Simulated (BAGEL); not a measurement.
# One shape, several levels: CH8NSi+ (SMILES C[NH2+][SiH3])

Wanted: a comparison of 4 runs (B3LYP/6-31G*, B3LYP/cc-pVDZ, PBE0/cc-pVDZ, RI-MP2/cc-pVDZ) of CH8NSi+. 

Program for the calculation: BAGEL 1.2.2.

3 further runs of the same task are left out: 1 that didn't finish, 2 set aside as unsound or not needed.

## Step 1: The molecule

CH8NSi+: 11 atoms, total charge +1, spin state singlet. As SMILES, `C[NH2+][SiH3]`. The shape is that of a GFN2-xTB optimisation.

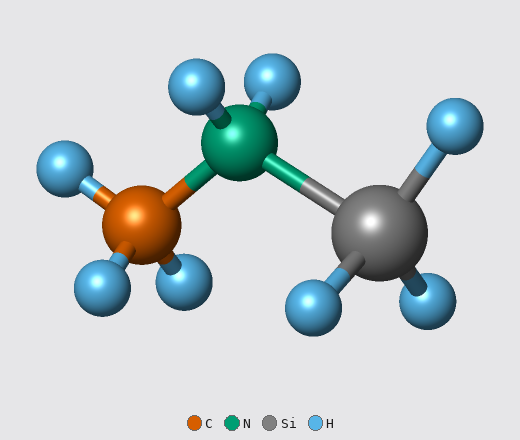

The structure, seen from a chosen angle (carbon orange, nitrogen teal, silicon grey, hydrogen blue).

## Step 2: A single-point energy at B3LYP/6-31G(d) (density fitting with qzvpp-jkfit, spherical functions) (run 1)

job.json reads:

```json
{ "bagel": [

{
  "title": "molecule",
  "basis": "6-31gs.json",
  "df_basis": "qzvpp-jkfit",
  "angstrom": true,
  "geometry": [
    { "atom": "C", "xyz": [       1.341980,       0.182730,      -0.100950 ] },
    { "atom": "N", "xyz": [       0.121750,      -0.300820,       0.575810 ] },
    { "atom": "Si", "xyz": [      -1.510490,       0.059300,      -0.373650 ] },
    { "atom": "H", "xyz": [       2.232460,      -0.047670,       0.481760 ] },
    { "atom": "H", "xyz": [       1.431870,      -0.288850,      -1.076320 ] },
    { "atom": "H", "xyz": [       1.283370,       1.259400,      -0.237710 ] },
    { "atom": "H", "xyz": [       0.082650,       0.120440,       1.506990 ] },
    { "atom": "H", "xyz": [       0.217210,      -1.307590,       0.729890 ] },
    { "atom": "H", "xyz": [      -2.468530,      -0.542200,       0.543280 ] },
    { "atom": "H", "xyz": [      -1.473520,       1.514000,      -0.428550 ] },
    { "atom": "H", "xyz": [      -1.258750,      -0.648730,      -1.620530 ] }
  ]
},

{ "title": "ks", "xc_func": "b3lyp", "charge": 1 },

{ "title": "print", "file": "orbitals.molden", "orbitals": true }

]}
```

The basis set 6-31G* is read from a file made from the Basis Set Exchange's data (not shown).

Started as:

```console
$ BAGEL_NUM_THREADS=1 BAGEL job.json > job.out
```

The log of the run:

```text
* using 1 threads per process

  ===============================================================
  ===============================================================

  *** Geometry ***

  { "atom" : "C", "xyz" : [      2.535975,      0.345310,     -0.190768 ] },
  { "atom" : "N", "xyz" : [      0.230074,     -0.568467,      1.088123 ] },
  { "atom" : "Si", "xyz" : [     -2.854412,      0.112061,     -0.706096 ] },
  { "atom" : "H", "xyz" : [      4.218738,     -0.090083,      0.910394 ] },
  { "atom" : "H", "xyz" : [      2.705842,     -0.545847,     -2.033950 ] },
  { "atom" : "H", "xyz" : [      2.425218,      2.379921,     -0.449207 ] },
  { "atom" : "H", "xyz" : [      0.156186,      0.227599,      2.847798 ] },
  { "atom" : "H", "xyz" : [      0.410467,     -2.470987,      1.379292 ] },
  { "atom" : "H", "xyz" : [     -4.664846,     -1.024610,      1.026650 ] },
  { "atom" : "H", "xyz" : [     -2.784549,      2.861045,     -0.809842 ] },
  { "atom" : "H", "xyz" : [     -2.378693,     -1.225922,     -3.062358 ] },

  Number of auxiliary basis functions:      424

  Since a DF basis is specified, we compute 2- and 3-index integrals:
    o Being stored without compression. Storage requirement is 0.013 GB

  Number of basis functions:       62
  Number of electrons      :       35

    * METHOD: MOLECULE                             0.23

  *** Kohn-Sham DFT ***

    * Removing 20326 points whose weight is below 1.00e-10
    * Grid points: 143640

  === Nuclear Repulsion ===
   122.5147837806

       - DIIS with orbital gradients will be used.

  === KS iteration (b3lyp / 6-31gs.json) ===
      0       -365.30028575          0.15868108           0.50
      1       -364.97033821          0.13297626           0.42
      2       -353.69187699          0.24011855           0.42
      3       -375.20577474          0.13880684           0.42
      4       -385.87672666          0.06611603           0.45
      5       -383.96028371          0.07964001           0.46
      6       -386.43007911          0.04355603           0.51
      7       -386.66721872          0.03258775           0.52
      8       -386.91604799          0.00491863           0.47
      9       -386.92244702          0.00063488           0.41
     10       -386.92257127          0.00005669           0.42
     11       -386.92257208          0.00001642           0.41
     12       -386.92257217          0.00000481           0.41
     13       -386.92257218          0.00000090           0.41
     14       -386.92257218          0.00000027           0.42
     15       -386.92257218          0.00000012           0.41
     16       -386.92257218          0.00000001           0.42
     17       -386.92257218          0.00000001           0.42
    * SCF iteration converged.

    * Permanent dipole moment:
           (   -0.337256,     0.284569,    -0.581716) a.u.

    * METHOD: KS                                   8.78

    * METHOD: PRINT                                0.01

  ===============================================================
```

Run time: 9.3 s. Hardware: 1 thread of Intel Xeon Platinum 8375C at 2.90GHz (Ice Lake), shared host; peak memory 0.42 GiB.

## Step 3: The energy at B3LYP/cc-pVDZ (density fitting with qzvpp-jkfit) (run 2)

dft.json reads:

```json
{ "bagel": [

{
  "title": "molecule",
  "basis": "cc-pvdz.json",
  "df_basis": "qzvpp-jkfit",
  "angstrom": true,
  "geometry": [
    { "atom": "C", "xyz": [    1.341980,    0.182730,   -0.100950 ] },
    { "atom": "N", "xyz": [    0.121750,   -0.300820,    0.575810 ] },
    { "atom": "Si", "xyz": [   -1.510490,    0.059300,   -0.373650 ] },
    { "atom": "H", "xyz": [    2.232460,   -0.047670,    0.481760 ] },
    { "atom": "H", "xyz": [    1.431870,   -0.288850,   -1.076320 ] },
    { "atom": "H", "xyz": [    1.283370,    1.259400,   -0.237710 ] },
    { "atom": "H", "xyz": [    0.082650,    0.120440,    1.506990 ] },
    { "atom": "H", "xyz": [    0.217210,   -1.307590,    0.729890 ] },
    { "atom": "H", "xyz": [   -2.468530,   -0.542200,    0.543280 ] },
    { "atom": "H", "xyz": [   -1.473520,    1.514000,   -0.428550 ] },
    { "atom": "H", "xyz": [   -1.258750,   -0.648730,   -1.620530 ] }
  ]
},
{ "title": "ks", "xc_func": "b3lyp", "charge": 1 },
{ "title": "print", "file": "orbitals.molden", "orbitals": true }

]}
```

The basis set cc-pVDZ is read from a file made from the Basis Set Exchange's data (not shown).

Started as:

```console
$ BAGEL_NUM_THREADS=1 BAGEL dft.json > dft.out
```

The log of the run:

```text
* using 1 threads per process

  ===============================================================
  ===============================================================

  *** Geometry ***

  { "atom" : "C", "xyz" : [      2.535975,      0.345310,     -0.190768 ] },
  { "atom" : "N", "xyz" : [      0.230074,     -0.568467,      1.088123 ] },
  { "atom" : "Si", "xyz" : [     -2.854412,      0.112061,     -0.706096 ] },
  { "atom" : "H", "xyz" : [      4.218738,     -0.090083,      0.910394 ] },
  { "atom" : "H", "xyz" : [      2.705842,     -0.545847,     -2.033950 ] },
  { "atom" : "H", "xyz" : [      2.425218,      2.379921,     -0.449207 ] },
  { "atom" : "H", "xyz" : [      0.156186,      0.227599,      2.847798 ] },
  { "atom" : "H", "xyz" : [      0.410467,     -2.470987,      1.379292 ] },
  { "atom" : "H", "xyz" : [     -4.664846,     -1.024610,      1.026650 ] },
  { "atom" : "H", "xyz" : [     -2.784549,      2.861045,     -0.809842 ] },
  { "atom" : "H", "xyz" : [     -2.378693,     -1.225922,     -3.062358 ] },

  Number of auxiliary basis functions:      424

  Since a DF basis is specified, we compute 2- and 3-index integrals:
    o Being stored without compression. Storage requirement is 0.025 GB

  Number of basis functions:       86
  Number of electrons      :       35

    * METHOD: MOLECULE                             0.27

  *** Kohn-Sham DFT ***

    * Removing 20326 points whose weight is below 1.00e-10
    * Grid points: 143640

  === Nuclear Repulsion ===
   122.5147837806

       - DIIS with orbital gradients will be used.

  === KS iteration (b3lyp / cc-pvdz.json) ===
      0       -365.46751148          0.09134477           0.61
      1       -364.07533177          0.12971952           0.55
      2       -352.66351704          0.20202915           0.70
      3       -380.34566106          0.09562706           0.70
      4       -386.55669798          0.02932869           0.70
      5       -386.78872165          0.01789471           0.71
      6       -386.92435364          0.00614907           0.67
      7       -386.93767542          0.00298968           0.68
      8       -386.94185813          0.00044612           0.67
      9       -386.94196267          0.00012026           0.67
     10       -386.94197041          0.00001897           0.67
     11       -386.94197058          0.00000444           0.66
     12       -386.94197059          0.00000095           0.69
     13       -386.94197059          0.00000019           0.68
     14       -386.94197059          0.00000005           0.70
     15       -386.94197059          0.00000002           0.70
     16       -386.94197059          0.00000000           0.69
    * SCF iteration converged.

    * Permanent dipole moment:
           (   -0.325605,     0.272439,    -0.557470) a.u.

    * METHOD: KS                                  12.76

    * METHOD: PRINT                                0.02

  ===============================================================
```

Wall time 14 s (1 thread of Intel Xeon Platinum 8375C at 2.90GHz (Ice Lake), shared host); peak memory 0.54 GiB.

Run 3 isn't shown in full; the table further down has it.

## Step 4: The energy at RI-MP2/cc-pVDZ (density fitting with qzvpp-jkfit) (run 4)

job.json reads:

```json
{ "bagel": [

{
  "title": "molecule",
  "basis": "cc-pvdz.json",
  "df_basis": "qzvpp-jkfit",
  "angstrom": true,
  "geometry": [
    { "atom": "C", "xyz": [    1.341980,    0.182730,   -0.100950 ] },
    { "atom": "N", "xyz": [    0.121750,   -0.300820,    0.575810 ] },
    { "atom": "Si", "xyz": [   -1.510490,    0.059300,   -0.373650 ] },
    { "atom": "H", "xyz": [    2.232460,   -0.047670,    0.481760 ] },
    { "atom": "H", "xyz": [    1.431870,   -0.288850,   -1.076320 ] },
    { "atom": "H", "xyz": [    1.283370,    1.259400,   -0.237710 ] },
    { "atom": "H", "xyz": [    0.082650,    0.120440,    1.506990 ] },
    { "atom": "H", "xyz": [    0.217210,   -1.307590,    0.729890 ] },
    { "atom": "H", "xyz": [   -2.468530,   -0.542200,    0.543280 ] },
    { "atom": "H", "xyz": [   -1.473520,    1.514000,   -0.428550 ] },
    { "atom": "H", "xyz": [   -1.258750,   -0.648730,   -1.620530 ] }
  ]
},
{ "title": "hf", "charge": 1 },
{ "title": "mp2", "charge": 1, "ncore": 7 }

]}
```

The basis set cc-pVDZ is read from a file made from the Basis Set Exchange's data (not shown).

Started as:

```console
$ BAGEL_NUM_THREADS=1 BAGEL job.json > job.out
```

The log of the run:

```text
* using 1 threads per process

  ===============================================================
  ===============================================================

  *** Geometry ***

  { "atom" : "C", "xyz" : [      2.535975,      0.345310,     -0.190768 ] },
  { "atom" : "N", "xyz" : [      0.230074,     -0.568467,      1.088123 ] },
  { "atom" : "Si", "xyz" : [     -2.854412,      0.112061,     -0.706096 ] },
  { "atom" : "H", "xyz" : [      4.218738,     -0.090083,      0.910394 ] },
  { "atom" : "H", "xyz" : [      2.705842,     -0.545847,     -2.033950 ] },
  { "atom" : "H", "xyz" : [      2.425218,      2.379921,     -0.449207 ] },
  { "atom" : "H", "xyz" : [      0.156186,      0.227599,      2.847798 ] },
  { "atom" : "H", "xyz" : [      0.410467,     -2.470987,      1.379292 ] },
  { "atom" : "H", "xyz" : [     -4.664846,     -1.024610,      1.026650 ] },
  { "atom" : "H", "xyz" : [     -2.784549,      2.861045,     -0.809842 ] },
  { "atom" : "H", "xyz" : [     -2.378693,     -1.225922,     -3.062358 ] },

  Number of auxiliary basis functions:      424

  Since a DF basis is specified, we compute 2- and 3-index integrals:
    o Being stored without compression. Storage requirement is 0.025 GB

  Number of basis functions:       86
  Number of electrons      :       35

    * METHOD: MOLECULE                             0.35

  *** RHF ***

  === Nuclear Repulsion ===
   122.5147837806

      * DIIS with orbital gradients will be used.

  === RHF iteration (cc-pvdz.json) ===
      0       -385.57596635          0.01178749           0.07
      1       -385.67871200          0.00592107           0.07
      2       -385.69455578          0.00159840           0.07
      3       -385.69628593          0.00020385           0.07
      4       -385.69631133          0.00007521           0.07
      5       -385.69631467          0.00001212           0.07
      6       -385.69631485          0.00000339           0.07
      7       -385.69631486          0.00000077           0.07
      8       -385.69631486          0.00000014           0.07
      9       -385.69631486          0.00000004           0.07
     10       -385.69631486          0.00000001           0.07
    * SCF iteration converged.

    * Permanent dipole moment:
           (   -0.316945,     0.266796,    -0.545392) a.u.

    * METHOD: HF                                   0.96

  *** RHF ***

  === Nuclear Repulsion ===
   122.5147837806

      * DIIS with orbital gradients will be used.

  === RHF iteration (cc-pvdz.json) ===
      0       -385.69631486          0.00000001           0.06
    * SCF iteration converged.

    * Permanent dipole moment:
           (   -0.316945,     0.266796,    -0.545391) a.u.

  === DF-MP2 calculation ===

    * freezing 7 orbitals
    * 3-index integral transformation done
    * assembly done

      MP2 correlation energy:   -0.4203058820      0.04

      MP2 total energy:       -386.1166207440

    * METHOD: MP2                                  0.20

  ===============================================================
```

Wall time 1.8 s (1 thread of Intel Xeon Platinum 8375C at 2.90GHz (Ice Lake), shared host); peak memory 0.1 GiB.

## Step 5: The series

```
run                                                                 level  frozen core orbitals  energy (Eh)  HOMO energy (eV)  LUMO energy (eV)  HOMO–LUMO gap (eV)  wall time
  1  B3LYP/6-31G* (density fitting with qzvpp-jkfit, spherical functions)                     –  -386.922572            -15.18             -5.61                9.57      9.3 s
  2                      B3LYP/cc-pVDZ (density fitting with qzvpp-jkfit)                     –  -386.941971            -15.14             -5.66                9.48       14 s
  3                       PBE0/cc-pVDZ (density fitting with qzvpp-jkfit)                     –  -386.677964            -15.36             -5.41                9.95       12 s
  4                     RI-MP2/cc-pVDZ (density fitting with qzvpp-jkfit)                     7  -386.116621                 –                 –                   –      1.8 s
```

## Step 6: Outcome

```
                                          quantity          value
                               run 4: total energy  -386.11662 Eh
run 4: correlation energy (7 core orbitals frozen)     -420.3 mEh
```

**Reading.** Over runs 1, 2, 3 the HOMO–LUMO gap runs from 9.48 eV (B3LYP/cc-pVDZ) to 9.95 eV (PBE0/cc-pVDZ). Totals of different functionals can't be ranked against each other. All runs together took 36 s, the longest 14 s.
